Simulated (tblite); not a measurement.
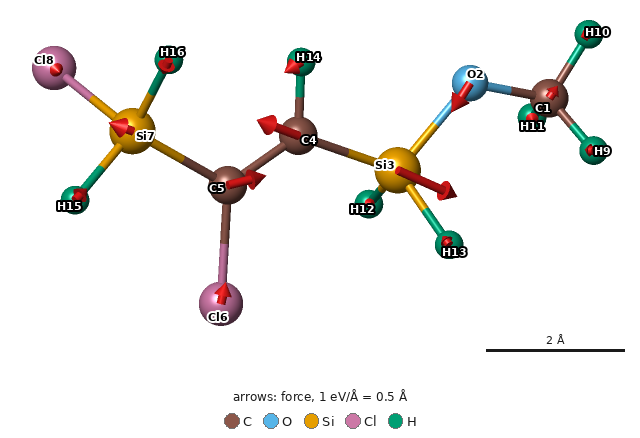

Starting geometry of C3H8Cl2OSi2 with the computed forces as red arrows. A ball-and-stick model, seen at a tilt.

These are results of tblite 0.8.0, GFN2-xTB geometry optimisation, gas phase, not measurements. 

> What follows when this structure is relaxed?

It isn't relaxed: the largest force vector, on Si3, is 2.24 eV/Å. The final displacements have little in common with the starting forces (cosine between the two patterns 0.16). After 127 geometry steps the energy has fallen by 31.7 kJ/mol. Cl8 moves most after the best rigid fit: 0.71 Å. Largest moves by element: Cl 0.71 Å, H 0.56 Å, C 0.23 Å, O 0.22 Å, Si 0.20 Å. Near-neighbour distances that change, for instance: Si3–Cl6 3.428 → 3.175 Å, Si3–C4 1.817 → 1.876 Å, O2–Si3 1.670 → 1.622 Å, Si7–H16 1.496 → 1.460 Å. Bond angles that change, for instance: O2–Si3–C4 111.9° → 100.7°, Si3–C4–H14 110.0° → 119.8°, C1–O2–Si3 118.8° → 127.2°. Among other motions, groups turn about C5–Si7 by about 30°. The run took 2.1 s on 1 thread of Arm Neoverse N1 (shared host).
